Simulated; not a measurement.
## Single-point calculation, with input and output: Mn₃O

System: Mn₃O (Pm-3m, 4 atoms in the cell).
Method: DFT PBE, scalar-relativistic, plane waves, PAW, spin-polarised.

The structure was made by swapping elements on the sites of another compound; it need not be a known phase. It belongs to a series of runs on one base structure; here: Cu3Au (L1_2) type (Pm-3m, No. 221). Figures and captions count atoms from 1; the log counts them from 0 in places.

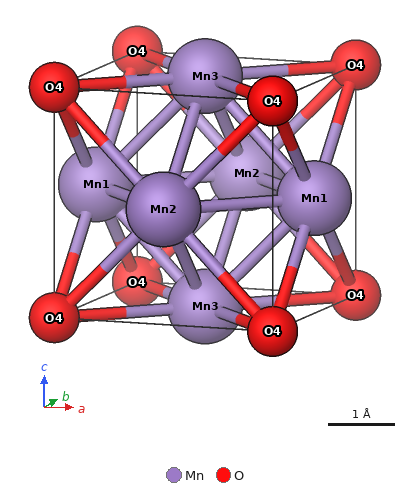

*The structure (ball-and-stick view of the cell of the calculation, seen slightly off an axis; atoms are numbered from 1 in the order of the input).*

Near neighbours in the crystal (not all of them lie inside the picture): Mn has 8 Mn at 2.53 Å and 4 O at 2.53 Å; O has 12 Mn at 2.53 Å.

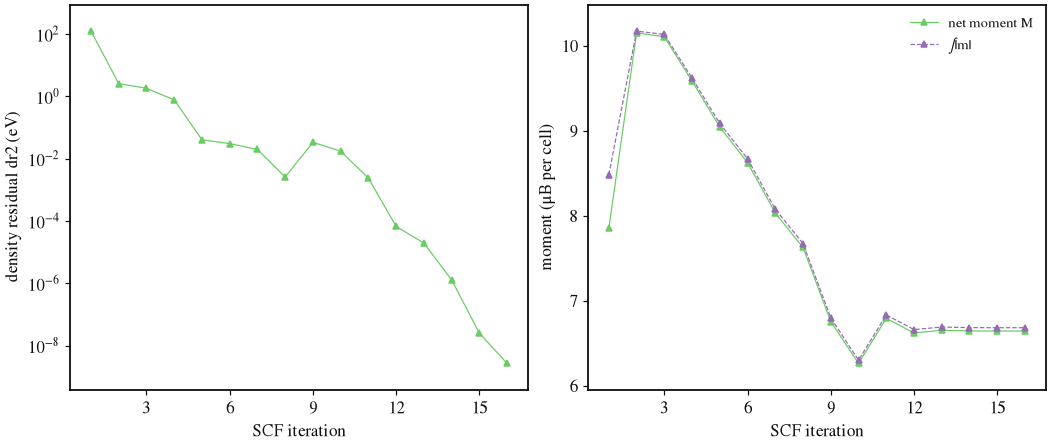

*Convergence of the self-consistent field: density residual dr2 and magnetic moment against the SCF iteration.*

The residual comes down, with one marked jump up, by a factor of about 15, at step 9. The net moment goes from 7.9 to 6.6 μB per cell, with excursions between 6.3 and 10.2 on the way.

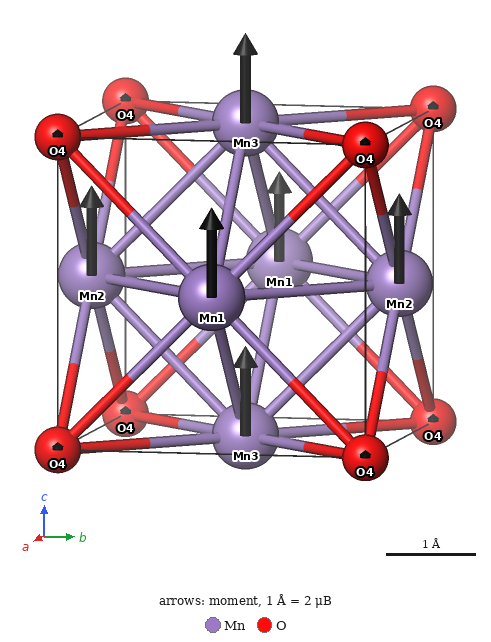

*Magnetic moments of the sites as black arrows (ball-and-stick view of the cell of the calculation, seen slightly off an axis; atoms are numbered from 1 in the order of the input); small moments hardly show. The run is collinear, so the axis drawn is arbitrary.*

Site moments: all 3 Mn atoms (2.06 μB); O4 (0.18 μB). They are counted near the atoms and needn't add up to the moment of the cell.

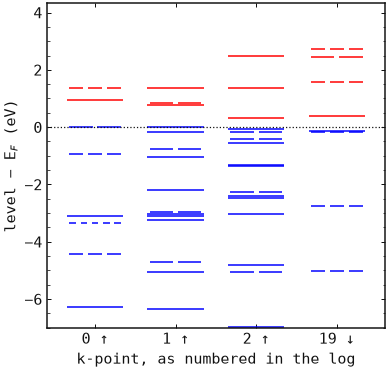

*Kohn–Sham levels near the Fermi level (dotted) at the few k-points that the log prints; levels within 0.02 eV of each other stand side by side.*

The system is metallic on the full mesh.

The input and output of the run follow.

### Input file
```yaml
crystal:
  lattice:
    - [3.5717365912, 0.0, 0.0]
    - [0.0, 3.5717365912, 0.0]
    - [0.0, 0.0, 3.5717365912]
  atoms:
    - { symbol: Mn, position: [0.0, 0.5, 0.5], spin: 4.0 }
    - { symbol: Mn, position: [0.5, 0.0, 0.5], spin: 4.0 }
    - { symbol: Mn, position: [0.5, 0.5, 0.0], spin: 4.0 }
    - { symbol: O, position: [0.0, 0.0, 0.0] }
basis:
  ecutwfc: 420
kpoints:
  mp_grid: { grid: [6, 6, 6] }
hamiltonian:
  xc: pbe
scf:
  occupations: { method: gaussian, width: 0.1 }
  lower_state_search: "off"
output:
  forces: true
  stress: true
  eigenvalues: true
  populations: true
magnetization:
  spin_polarized: true
```

Launch command:
```bash
dft run input.yaml --threads 1 --pin off --max-ram 2560MiB --backend cpu --events-out ev --progress --plain --runs-dir out
```

### Log
```
Engine: dft, aarch64-unknown-linux-gnu
Pseudopotentials: kind: paw
Pseudopotential: Mn, paw, valence charge 15, recommended cutoff 420 eV (normal), Mn.paw
Pseudopotential: O, paw, valence charge 6, recommended cutoff 420 eV (normal), O.paw
Functional definition: PBE
  parameter kappa = 0.804
  parameter beta = 0.06672455060314922
  exchange = pbe_x(kappa = kappa, mu = beta*pi^2/3)
  correlation = pbe_c(beta = beta)
Crystal: 4 atoms, lattice volume = 45.566 Å³
Basis set: ecut = 420 eV, 895 PW (Γ), exchange–correlation on 48×48×48 points (8 copies of the dense FFT grid, shifted against one another)
Bands: 38, of which v1, the nominal top of the filled ones, is band 26 counted from 1 (25 counted from 0)
Symmetry: 48 space group operations
Space group: Pm-3m (ITA 221), of the structure as read, at distance tolerance 3.6e-5 Å
Magnetic group: BNS 221.92 (UNI 1594), of the structure as read, at distance tolerance 3.6e-5 Å
k-points: 20 of 216
Non-local potential: Mn, projectors of the file, l = 0: 3, l = 1: 2, l = 2: 3, l = 3: 1
Non-local potential: O, projectors of the file, l = 0: 2, l = 1: 2, l = 2: 1
PAW form: soft (Blöchl's): semilocal exchange-correlation on the pseudo side does not see the compensation charge
PAW one-centre angular grid: Mn, 590 points (default); XC on 64 Gauss nodes
PAW one-centre angular grid: O, 110 points (default); XC on 64 Gauss nodes
Initial density: superposition of atomic densities (chi_scale 0.1, normalization cell, long waves kept (reshape's long-wave potential 0.02 eV rms))
Starting moments: Σ|m| = 12 μB on 3 of 4 sites
Initial wavefunctions: pseudopotential atomic-orbital guess
Functional: x = pbe(κ = 0.804, μ = 0.2195149727645171), c = pbe(β = 0.06672455060314922)
SCF iter   1: F=—  HF=-12273.233166 eV  |F-HF|=—  |Δ(HF+E_count)|=         —  Δρ=2.70e-1 (↑2.00e-1 ↓2.70e-1)  dr2=1.25e2  dr2_m=2.97e0  M=7.852 μB ∫|m|=8.482 μB  β_m=0.30  ethr=3.10e-3  ⟨swp⟩=5.4  Hψ=5152  notcnv=0  defer=4
preconditioner: auto → Kerker (q_TF=auto, 2.780 Å⁻¹)  [metal: Δε(μ)=0.007 eV  Ē_g=8.885 eV  σ=0.100 eV  W_gap=0.04  n_scr=18 (ndim 8)  ℏωp=28.6 eV  f_vac=0.000  D(μ)=2.81/eV (n_scr^D=26)]
spin=Collinear: Kerker preconditioning applied to the charge; magnetization (m = ρ↑ − ρ↓) channel mixes plain (no charge-response kernel on spin).
SCF iter   2: F=—  HF=-12259.485222 eV  |F-HF|=—  |Δ(HF+E_count)|=    1.37e1  Δρ=7.44e-2 (↑7.44e-2 ↓5.27e-2)  dr2=2.58e0  dr2_m=1.16e0  M=10.150 μB ∫|m|=10.171 μB  β_m=0.30  ethr=3.10e-3  ⟨swp⟩=4.0  Hψ=3874  notcnv=0  defer=130
Mixer restart at iter 2: flushing history
spin-set hold released at iteration 2 (the charge has settled, or the pull on large starting moments outlasts its swing): the magnetisation degrees of freedom join the quasi-Newton model from the next iteration; the mixer history was flushed
SCF iter   3: F=—  HF=-12259.275059 eV  |F-HF|=—  |Δ(HF+E_count)|=   2.10e-1  Δρ=4.43e-2 (↑4.37e-2 ↓4.43e-2)  dr2=1.82e0  dr2_m=5.89e-1  M=10.105 μB ∫|m|=10.132 μB  β_m=0.57  ethr=3.10e-3  ⟨swp⟩=2.2  Hψ=2212  notcnv=0  defer=117
SCF iter   4: F=—  HF=-12259.105302 eV  |F-HF|=—  |Δ(HF+E_count)|=   1.70e-1  Δρ=4.63e-2 (↑4.63e-2 ↓1.99e-2)  dr2=7.74e-1  dr2_m=2.80e-1  M=9.582 μB ∫|m|=9.617 μB  β_m=0.58  ethr=3.10e-3  ⟨swp⟩=2.5  Hψ=2221  notcnv=0  defer=117
SCF iter   5: F=—  HF=-12259.000134 eV  |F-HF|=—  |Δ(HF+E_count)|=   1.05e-1  Δρ=1.79e-2 (↑1.79e-2 ↓1.32e-2)  dr2=4.04e-2  dr2_m=8.52e-2  M=9.042 μB ∫|m|=9.084 μB  β_m=0.79  ethr=1.52e-3  ⟨swp⟩=2.6  Hψ=2706  notcnv=0  defer=113
SCF iter   6: F=—  HF=-12259.038363 eV  |F-HF|=—  |Δ(HF+E_count)|=   3.82e-2  Δρ=1.22e-2 (↑1.22e-2 ↓1.02e-2)  dr2=3.05e-2  dr2_m=4.60e-2  M=8.624 μB ∫|m|=8.669 μB  β_m=0.89  ethr=7.91e-5  ⟨swp⟩=2.0  Hψ=2428  notcnv=0  defer=113
SCF iter   7: F=—  HF=-12259.078536 eV  |F-HF|=—  |Δ(HF+E_count)|=   4.02e-2  Δρ=1.59e-2 (↑1.59e-2 ↓1.04e-2)  dr2=1.98e-2  dr2_m=6.88e-2  M=8.030 μB ∫|m|=8.076 μB  β_m=0.29  ethr=5.98e-5  ⟨swp⟩=2.0  Hψ=2537  notcnv=0  defer=116
SCF iter   8: F=—  HF=-12259.104276 eV  |F-HF|=—  |Δ(HF+E_count)|=   2.57e-2  Δρ=1.10e-2 (↑9.86e-3 ↓1.10e-2)  dr2=2.58e-3  dr2_m=4.46e-2  M=7.625 μB ∫|m|=7.671 μB  β_m=0.97  ethr=3.88e-5  ⟨swp⟩=2.0  Hψ=2728  notcnv=0  defer=117
SCF iter   9: F=—  HF=-12259.164215 eV  |F-HF|=—  |Δ(HF+E_count)|=   5.99e-2  Δρ=1.07e-2 (↑1.07e-2 ↓3.38e-3)  dr2=3.36e-2  dr2_m=1.68e-2  M=6.754 μB ∫|m|=6.797 μB  β_m=0.99  ethr=5.05e-6  ⟨swp⟩=2.4  Hψ=2893  notcnv=0  defer=117
SCF iter  10: F=—  HF=-12259.149459 eV  |F-HF|=—  |Δ(HF+E_count)|=   1.48e-2  Δρ=9.69e-3 (↑6.24e-3 ↓9.69e-3)  dr2=1.74e-2  dr2_m=2.37e-2  M=6.261 μB ∫|m|=6.299 μB  β_m=0.90  ethr=5.05e-6  ⟨swp⟩=2.3  Hψ=3137  notcnv=0  defer=119
SCF iter  11: F=—  HF=-12259.160032 eV  |F-HF|=—  |Δ(HF+E_count)|=   1.06e-2  Δρ=4.46e-3 (↑3.96e-3 ↓4.46e-3)  dr2=2.38e-3  dr2_m=6.96e-3  M=6.791 μB ∫|m|=6.832 μB  β_m=0.85  ethr=5.05e-6  ⟨swp⟩=2.2  Hψ=2891  notcnv=0  defer=119
SCF iter  12: F=—  HF=-12259.163262 eV  |F-HF|=—  |Δ(HF+E_count)|=   3.23e-3  Δρ=6.90e-4 (↑6.90e-4 ↓4.84e-4)  dr2=6.67e-5  dr2_m=1.23e-4  M=6.620 μB ∫|m|=6.659 μB  β_m=0.93  ethr=4.66e-6  ⟨swp⟩=2.3  Hψ=2430  notcnv=0  defer=119
SCF iter  13: F=—  HF=-12259.163299 eV  |F-HF|=—  |Δ(HF+E_count)|=   3.69e-5  Δρ=3.08e-4 (↑1.96e-4 ↓3.08e-4)  dr2=1.95e-5  dr2_m=2.36e-5  M=6.651 μB ∫|m|=6.689 μB  β_m=0.96  ethr=1.31e-7  ⟨swp⟩=2.0  Hψ=2266  notcnv=0  defer=121
SCF iter  14: F=—  HF=-12259.163321 eV  |F-HF|=—  |Δ(HF+E_count)|=   2.25e-5  Δρ=6.61e-5 (↑5.16e-5 ↓6.61e-5)  dr2=1.28e-6  dr2_m=1.13e-6  M=6.643 μB ∫|m|=6.682 μB  β_m=0.98  ethr=3.83e-8  ⟨swp⟩=2.0  Hψ=1656  notcnv=0  defer=121
SCF iter  15: F=—  HF=-12259.163322 eV  |F-HF|=—  |Δ(HF+E_count)|=   4.97e-7  Δρ=2.72e-5 (↑2.72e-5 ↓2.08e-5)  dr2=2.50e-8  dr2_m=2.31e-7  M=6.642 μB ∫|m|=6.681 μB  β_m=0.99  ethr=1.96e-10  ⟨swp⟩=8.4  Hψ=6767  notcnv=0
SCF iter  16: F=-12259.163322 eV  HF=-12259.163322 eV  |F-HF|=2.51e-10  |Δ(HF+E_count)|=   1.08e-7  Δρ=3.86e-6 (↑3.86e-6 ↓3.24e-6)  dr2=2.67e-9  dr2_m=3.98e-9  M=6.642 μB ∫|m|=6.681 μB  ethr=4.91e-11  ⟨swp⟩=3.9  Hψ=4629  notcnv=0
SCF 1 converged in 16 iterations: F = -12259.163322 eV  dr2 = 2.67e-9
  greatest PAW one-centre occupation: 1.001 electrons in one spin orbital (limit 2), on the Mn atom at site 1 (counted from 0), in its partial waves of l = 1
SCF converged after 16 iterations
Magnetization: 6.6419 μB (28.8210 up, 22.1790 down)
Absolute magnetization: 6.6808 μB (∫|ρ↑−ρ↓|, with the PAW one-centre terms)
Spin contamination: 0.0771 ħ² per cell (⟨S²⟩ above its minimum at these occupations)
Per-site moments (μB) at R_I (Å): [(2.0611108912800864, 1.041809655252978), (2.061110891280089, 1.041809655252978), (2.061110891280088, 1.041809655252978), (0.18052479874908448, 1.041809655252978)]
Free energy (F): -12259.163322 eV
Harris-Foulkes:  -12259.163322 eV  (|F-HF|=2.51e-10)
Internal energy: -12259.138276 eV  (E = F + TS)
E sigma→0 (E₀):  -12259.150799 eV
Entropy (-TS):   -0.025046 eV (-6.261 meV/atom)
Fermi energy:    15.682913 eV
--- Per-component energies (eV) ---
  E_band       = -627.168136
  E_kinetic    = 1090.616260
  E_local      = -5710.754277  (includes V_loc(G=0)·N_el)
  E_nonlocal   = 783.267803
  E_hartree    = 2340.190037
  E_xc         = -412.801649
  E_vxc        = -528.004440  (∫ρ·V_xc dr)
  E_paw        = -4063.894630  (= ΣΔE_a)
  E_vpaw       = -942.676024  (= ΣTr[D̂ρ^β])
  E_aug_tail   = 0.002243  (compensation charges beyond the density's cutoff)
  E_ewald      = -6285.764063
  E_smearing   = -0.025046  (= −TS)
  E_closure    = 0.000000  (closes the sum)
  Σ components = -12259.163322   (vs F -12259.163322, Δ=0.00e0)
--- Forces (eV/Å), atoms counted from 1 ---
  atom   1  Mn     0.00000000     0.00000000     0.00000000
  atom   2  Mn     0.00000000    -0.00000000     0.00000000
  atom   3  Mn     0.00000000    -0.00000000    -0.00000000
  atom   4  O     -0.00000000     0.00000000     0.00000000
  max |Σ_I F_I| component: 1.29e-28 eV/Å
--- Stress (GPa, compression-positive) ---
       -6.427726       0.000000       0.000000
       -0.000000      -6.427726      -0.000000
        0.000000       0.000000      -6.427726
  P = ⅓ Tr σ = -6.4277 GPa (-64.277 kbar)
--- Band table (eV; the first three rows and the last of 40) ---
  k-point 0 ↑: bands = ["-64.2450", "-64.1231", "-64.1231", "-33.1561", "-33.1561", "-33.1561", "-32.9483", "-32.9483", "-32.9483", "-32.7064", "-32.7064", "-32.7064", "-3.4442", "9.4004", "11.2648", "11.2648", "11.2648", "12.3320", "12.3320", "12.3384", "12.3384", "12.3384", "12.5915", "14.7499", "14.7499", "14.7499", "15.6780", "15.6780", "16.6281", "17.0386", "17.0386", "17.0386", "21.8857", "21.8857", "21.8857", "25.3690", "25.3690", "29.9782"]
  k-point 1 ↑: bands = ["-64.2378", "-64.1303", "-64.1231", "-33.1405", "-33.1405", "-33.1330", "-32.9533", "-32.9533", "-32.9500", "-32.7341", "-32.7173", "-32.7173", "-3.3917", "9.3317", "10.6323", "10.9858", "10.9858", "12.4302", "12.5777", "12.6640", "12.7163", "12.7163", "13.4800", "14.6352", "14.9258", "14.9258", "15.4993", "15.6775", "16.4450", "16.5358", "16.5358", "17.0390", "20.3064", "22.3447", "22.3447", "25.2955", "26.7118", "30.2541"]
  k-point 2 ↑: bands = ["-64.2191", "-64.1488", "-64.1229", "-33.1025", "-33.1025", "-33.0732", "-32.9691", "-32.9691", "-32.9533", "-32.8031", "-32.7402", "-32.7402", "-3.2837", "8.7122", "10.6281", "10.6281", "10.8872", "12.6494", "13.1981", "13.2958", "13.4363", "13.4363", "14.3421", "14.3704", "15.1450", "15.2864", "15.2864", "15.5109", "15.5109", "15.6088", "16.0143", "17.0399", "18.1768", "23.1031", "23.1031", "25.1142", "28.2888", "29.0311"]
  k-point 19 ↓: bands = ["-61.8552", "-61.8552", "-61.8552", "-31.2218", "-30.8124", "-30.8124", "-30.8124", "-30.6309", "-30.6309", "-30.4187", "-30.4187", "-30.4187", "-2.8040", "10.6647", "10.6647", "10.6647", "12.9331", "12.9331", "12.9331", "15.5199", "15.5199", "15.5199", "15.5640", "16.0764", "17.2503", "17.2503", "17.2503", "18.1333", "18.1333", "18.4275", "18.4275", "18.4275", "22.2158", "22.2158", "22.2158", "23.7184", "23.7184", "23.7184"]
--- Löwdin populations: 4 sites ---
  site symbol       q [e]    m [muB]
     0     Mn     14.5962     2.1701
     1     Mn     14.5962     2.1701
     2     Mn     14.5962     2.1701
     3      O      6.8057     0.1752
  spilling = 0.007956 (of n_electrons = 51.000000)
```

### File populations.tsv
```
# site	symbol	l	j	q_up	q_dn
# orbitals = lowdin
# n_electrons = 51.000000
# spilling = 0.007956
0	Mn	0_3S	-	0.999194	0.999246
0	Mn	0_4S	-	0.344496	0.354093
0	Mn	1_3P	-	2.997189	2.995840
0	Mn	2_3D	-	4.042267	1.863837
1	Mn	0_3S	-	0.999194	0.999246
1	Mn	0_4S	-	0.344496	0.354093
1	Mn	1_3P	-	2.997189	2.995840
1	Mn	2_3D	-	4.042267	1.863837
2	Mn	0_3S	-	0.999194	0.999246
2	Mn	0_4S	-	0.344496	0.354093
2	Mn	1_3P	-	2.997189	2.995840
2	Mn	2_3D	-	4.042267	1.863837
3	O	0_2S	-	0.986287	0.953253
3	O	1_2P	-	2.504179	2.362023
```

### Results in brief

```json
{"quantity": "outcome", "value": "converged"}
{"quantity": "space group (tolerance 0.01 Å)", "value": "Pm-3m (221)"}
{"quantity": "electrons treated", "value": "51"}
{"quantity": "free energy", "value": "−12259.1633 eV"}
{"quantity": "Fermi energy", "value": "15.683 eV"}
{"quantity": "gap on the k-point mesh", "value": "none (metallic)"}
{"quantity": "net moment of the cell", "value": "6.64 μB"}
{"quantity": "integrated absolute moment", "value": "6.68 μB"}
{"quantity": "pressure", "value": "−6.43 GPa"}
{"quantity": "largest force (length of the vector)", "value": "under 0.001 eV/Å"}
{"quantity": "hardware", "value": "1 thread of Arm Neoverse V2, 112 GiB of memory available, shared host"}
{"quantity": "wall time", "value": "5.8 s"}
{"quantity": "peak memory", "value": "0.32 GiB"}
```

### Remarks

The cell is under a tension of 6.4 GPa at this level, so it is not at its equilibrium volume.
